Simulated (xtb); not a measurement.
## BSiCl2F3: calculation of the molecule and its ions

- system: BSiCl2F3, SMILES F[Si](F)(F)B(Cl)Cl
- method: GFN2-xTB (xtb 6.7.1)

The geometry was optimised with GFN2-xTB.

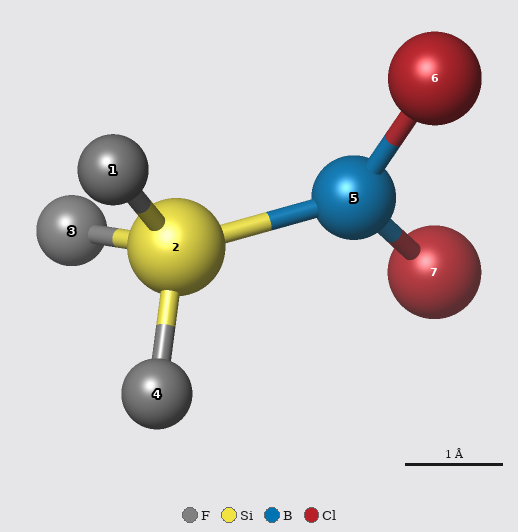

Figure 1. The input geometry (ball-and-stick view, seen at a tilt; atoms are numbered from 1 in the order of the input). Bond lengths as drawn: B–Cl 1.72 Å, B–Si 1.96 Å and F–Si 1.59 Å.

**Input file (input.xyz)**
```
7
start
F     -0.09898200    -1.12596100     1.73706300
Si     0.17450000    -0.76379200     0.21168700
F     -0.63171400    -1.89565900    -0.56695200
F      1.68753000    -1.21907300     0.00954100
B     -0.23359600     1.08440200    -0.31574100
Cl    -0.84308900     2.23032900     0.80801300
Cl     0.00665100     1.62195400    -1.92931000
```

Machine: 1 thread of Intel Xeon @ 2.50GHz (Skylake/Cascade Lake), 189 GiB of memory available, shared host.

Launch command:
```bash
xtb --gfn2 --acc 10 --vipea -- input.xyz > run.log
```

**Log**
```
* xtb version 6.7.1
   ID    Z sym.   atoms
    1    9 F      1, 3, 4
    2   14 Si     2
    3    5 B      5
    4   17 Cl     6, 7

           -------------------------------------------------
          |                Calculation Setup                |
           -------------------------------------------------

          program call               : xtb --gfn2 --acc 10 --vipea -- input.xyz
          coordinate file            : input.xyz
          omp threads                :                     1

           -------------------------------------------------
          |                 G F N 2 - x T B                 |
           -------------------------------------------------

      * Hamiltonian:
        H0-scaling (s, p, d)           1.850000    2.230000    2.230000
        zeta-weighting                 0.500000
      * Dispersion:
        s8                             2.700000
        a1                             0.520000
        a2                             5.000000
        s9                             5.000000
      * Repulsion:
        kExp                           1.500000    1.000000
        rExp                           1.000000
      * Coulomb:
        alpha                          2.000000
        third order                    shell-resolved
        anisotropic                    true
        a3                             3.000000
        a5                             4.000000
        cn-shift                       1.200000
        cn-exp                         4.000000
        max-rad                        5.000000

          ...................................................
          :                      SETUP                      :
          :.................................................:
          :  # basis functions                  46          :
          :  # atomic orbitals                  43          :
          :  # shells                           17          :
          :  # electrons                        42          :
          :  max. iterations                   250          :
          :  Hamiltonian                  GFN2-xTB          :
          :  restarted?                      false          :
          :  GBSA solvation                  false          :
          :  PC potential                    false          :
          :  electronic temp.          300.0000000     K    :
          :  accuracy                   10.0000000          :
          :  -> integral cutoff          0.2000000E+02      :
          :  -> integral neglect         0.1000000E-06      :
          :  -> SCF convergence          0.1000000E-04 Eh   :
          :  -> wf. convergence          0.1000000E-02 e    :
          :  Broyden damping             0.4000000          :
          :  net charge                          0          :
          :  unpaired electrons                  0          :
          ...................................................

 iter      E             dE          RMSdq      gap      omega  full diag
   1    -26.4333194 -0.264333E+02  0.962E+00    3.74       0.0  T
   2    -26.5100030 -0.766836E-01  0.636E+00    2.51       1.0  T
   3    -26.5213161 -0.113131E-01  0.349E+00    3.63       1.0  T
   4    -26.5485093 -0.271932E-01  0.180E+00    3.05       1.0  T
   5    -26.5579183 -0.940901E-02  0.977E-01    3.18       1.0  T
   6    -26.5584507 -0.532419E-03  0.560E-01    3.38       1.0  T
   7    -26.5598402 -0.138949E-02  0.557E-02    3.29       1.0  T
   8    -26.5598282  0.120457E-04  0.706E-02    3.30       1.0  T
   9    -26.5598459 -0.177979E-04  0.208E-02    3.29       1.8  T
  10    -26.5598467 -0.777699E-06  0.886E-03    3.29       4.3  T
  11    -26.5598468 -0.117072E-06  0.316E-03    3.29      12.0  T

   *** convergence criteria satisfied after 11 iterations ***

         #    Occupation            Energy/Eh            Energy/eV
      -------------------------------------------------------------
         1        2.0000           -1.0818045             -29.4374
       ...           ...                  ...                  ...
        15        2.0000           -0.5352606             -14.5652
        16        2.0000           -0.5216969             -14.1961
        17        2.0000           -0.5121539             -13.9364
        18        2.0000           -0.5064603             -13.7815
        19        2.0000           -0.4668167             -12.7027
        20        2.0000           -0.4564437             -12.4205
        21        2.0000           -0.4423855             -12.0379 (HOMO)
        22                         -0.3213749              -8.7451 (LUMO)
        23                         -0.1991581              -5.4194
        24                         -0.1610736              -4.3830
        25                         -0.1042565              -2.8370
        26                         -0.0804028              -2.1879
       ...                                ...                  ...
        43                          0.9585645              26.0839
      -------------------------------------------------------------
                  HL-Gap            0.1210106 Eh            3.2929 eV
             Fermi-level           -0.3818802 Eh          -10.3915 eV

 SCC (total)                   0 d,  0 h,  0 min,  0.020 sec
 SCC setup                      ...        0 min,  0.000 sec (  0.742%)
 Dispersion                     ...        0 min,  0.000 sec (  0.231%)
 classical contributions        ...        0 min,  0.000 sec (  0.100%)
 integral evaluation            ...        0 min,  0.003 sec ( 15.707%)
 iterations                     ...        0 min,  0.011 sec ( 52.500%)
 molecular gradient             ...        0 min,  0.006 sec ( 29.068%)
 printout                       ...        0 min,  0.000 sec (  1.514%)

         :::::::::::::::::::::::::::::::::::::::::::::::::::::
         ::                     SUMMARY                     ::
         :::::::::::::::::::::::::::::::::::::::::::::::::::::
         :: total energy             -26.497320104518 Eh    ::
         :: gradient norm              0.000084757762 Eh/a0 ::
         :: HOMO-LUMO gap              3.292866462942 eV    ::
         ::.................................................::
         :: SCC energy               -26.559841367230 Eh    ::
         :: -> isotropic ES            0.075638588969 Eh    ::
         :: -> anisotropic ES          0.000507721740 Eh    ::
         :: -> anisotropic XC         -0.004822298570 Eh    ::
         :: -> dispersion             -0.005958766940 Eh    ::
         :: repulsion energy           0.062521262712 Eh    ::
         :: add. restraining           0.000000000000 Eh    ::
         :: total charge              -0.000000000000 e     ::
         :::::::::::::::::::::::::::::::::::::::::::::::::::::

           -------------------------------------------------
          |        vertical delta SCC IP calculation        |
           -------------------------------------------------

 iter      E             dE          RMSdq      gap      omega  full diag
   1    -26.0013517 -0.260014E+02  0.330E+00    3.29       0.0  T
   2    -26.0046570 -0.330532E-02  0.289E+00    2.95       1.0  T
   3    -26.0061642 -0.150715E-02  0.140E+00    3.24       1.0  T
   4    -26.0092615 -0.309732E-02  0.111E+00    2.97       1.0  T
   5    -26.0124955 -0.323402E-02  0.423E-01    3.11       1.0  T
   6    -26.0127940 -0.298553E-03  0.343E-01    3.11       1.0  T
   7    -26.0128228 -0.287790E-04  0.286E-01    3.11       1.0  T
   8    -26.0130352 -0.212353E-03  0.119E-01    3.13       1.0  T
   9    -26.0130325  0.263268E-05  0.532E-02    3.12       1.0  T
  10    -26.0130439 -0.113202E-04  0.217E-02    3.13       1.7  T
  11    -26.0130444 -0.520595E-06  0.858E-03    3.13       4.4  T
  12    -26.0130444  0.231436E-07  0.656E-03    3.13       5.8  T
     SCC iter.                  ...        0 min,  0.011 sec
     gradient                   ...        0 min,  0.006 sec
------------------------------------------------------------------------
empirical IP shift (eV):    4.8455
delta SCC IP (eV):   10.0337
------------------------------------------------------------------------
           -------------------------------------------------
          |        vertical delta SCC EA calculation        |
           -------------------------------------------------

 iter      E             dE          RMSdq      gap      omega  full diag
   1    -26.6383176 -0.266383E+02  0.707E+00    3.71       0.0  T
   2    -26.7070541 -0.687365E-01  0.880E+00    1.96       1.0  T
   3    -26.7381786 -0.311245E-01  0.729E+00    2.26       1.0  T
   4    -26.7073023  0.308763E-01  0.345E+00    1.88       1.0  T
   5    -26.7604817 -0.531795E-01  0.128E+00    2.56       1.0  T
   6    -26.7628118 -0.233005E-02  0.471E-01    2.76       1.0  T
   7    -26.7630392 -0.227414E-03  0.360E-01    2.77       1.0  T
   8    -26.7631776 -0.138414E-03  0.146E-01    2.71       1.0  T
   9    -26.7631993 -0.217150E-04  0.276E-02    2.73       1.4  T
  10    -26.7631993  0.704831E-07  0.178E-02    2.74       2.1  T
  11    -26.7632000 -0.736489E-06  0.736E-03    2.73       5.1  T
  12    -26.7632002 -0.172526E-06  0.465E-03    2.73       8.1  T
     SCC iter.                  ...        0 min,  0.010 sec
     gradient                   ...        0 min,  0.005 sec
------------------------------------------------------------------------
empirical EA shift (eV):    4.8455
delta SCC EA (eV):    0.6880
------------------------------------------------------------------------
           -------------------------------------------------
          |                Property Printout                |
           -------------------------------------------------

    * Orbital Energies and Occupations

         #    Occupation            Energy/Eh            Energy/eV
      -------------------------------------------------------------
         1        2.0000           -0.8833199             -24.0364
       ...           ...                  ...                  ...
        10        2.0000           -0.3589443              -9.7674
        11        2.0000           -0.3586953              -9.7606
        12        2.0000           -0.3501641              -9.5285
        13        2.0000           -0.3493720              -9.5069
        14        2.0000           -0.3491507              -9.5009
        15        2.0000           -0.3428492              -9.3294
        16        2.0000           -0.3038131              -8.2672
        17        2.0000           -0.2938805              -7.9969
        18        2.0000           -0.2872975              -7.8178
        19        2.0000           -0.2629651              -7.1556
        20        2.0000           -0.2533337              -6.8936
        21        2.0000           -0.2330177              -6.3407
        22        1.0000           -0.0841675              -2.2903 (HOMO)
        23                          0.0162310               0.4417 (LUMO)
        24                          0.0569541               1.5498
        25                          0.1068396               2.9073
        26                          0.1360747               3.7028
        27                          0.1511497               4.1130
        28                          0.1972638               5.3678
        29                          0.1979747               5.3872
        30                          0.1985731               5.4034
        31                          0.1986245               5.4048
        32                          0.1993916               5.4257
        33                          0.2009630               5.4685
       ...                                ...                  ...
        43                          1.1708157              31.8595
      -------------------------------------------------------------
                  HL-Gap            0.1003986 Eh            2.7320 eV
             Fermi-level           -0.0962804 Eh           -2.6199 eV

     #   Z          covCN         q      C6AA      α(0)
     1   9 F        0.705    -0.328    12.655     4.201
     2  14 Si       3.090     0.580   155.683    26.929
     3   9 F        0.705    -0.321    12.580     4.188
     4   9 F        0.705    -0.321    12.579     4.188
     5   5 B        2.584     0.225    18.691     7.362
     6  17 Cl       0.961    -0.415   112.736    16.244
     7  17 Cl       0.962    -0.419   112.851    16.252

 Mol. C6AA /au·bohr⁶  :       2285.051300
 Mol. C8AA /au·bohr⁸  :      95280.003056
 Mol. α(0) /au        :         79.363453

Wiberg/Mayer (AO) data.
largest (>0.10) Wiberg bond orders for each atom

 ---------------------------------------------------------------------------
     #   Z sym  total        # sym  WBO       # sym  WBO       # sym  WBO
 ---------------------------------------------------------------------------
     1   9 F    1.098 --     2 Si   0.990
     2  14 Si   4.189 --     5 B    1.171     4 F    0.992     3 F    0.992
                             1 F    0.990
     3   9 F    1.110 --     2 Si   0.992
     4   9 F    1.110 --     2 Si   0.992
     5   5 B    3.098 --     2 Si   1.171     6 Cl   0.896     7 Cl   0.892
     6  17 Cl   0.949 --     5 B    0.896
     7  17 Cl   0.946 --     5 B    0.892
 ---------------------------------------------------------------------------

Topologies differ in total number of bonds
Writing topology from bond orders to xtbtopo.mol

molecular dipole:
                 x           y           z       tot (Debye)
 q only:        0.169      -0.823       0.253
   full:        0.276      -1.227       0.298       3.286
molecular quadrupole (traceless):
                xx          xy          yy          xz          yz          zz
 q only:        8.685       4.726      -9.002       1.406       3.698       0.317
  q+dip:       10.369       5.252      -7.785       2.951       2.712      -2.584
   full:       10.091       5.353      -9.081       2.277       3.351      -1.010

           -------------------------------------------------
          | TOTAL ENERGY              -26.700673434567 Eh   |
          | GRADIENT NORM               0.127948755171 Eh/α |
          | HOMO-LUMO GAP               2.731983956997 eV   |
           -------------------------------------------------

------------------------------------------------------------------------
------------------------------------------------------------------------
 total:
 *  cpu-time:     0 d,  0 h,  0 min,  0.078 sec
 * ratio c/w:     0.981 speedup
 SCF:
 *  cpu-time:     0 d,  0 h,  0 min,  0.059 sec
 * ratio c/w:     0.985 speedup
```

**Key numbers**

| quantity | value |
| --- | --- |
| outcome | converged |
| electrons treated | 42 |
| total energy | −26.497320 hartree |
| dispersion energy | −0.005959 hartree |
| basis functions | 46 |
| peak memory | 0.07 GiB |

**Notes**

Settings chosen away from the usual ones: method = gfn2-xtb; task = vipea; x = {"accuracy": 10}; geo = {"prev": "A"}. These settings are looser than, or depart from, a standard set-up, so the numbers are not reference values for this system.
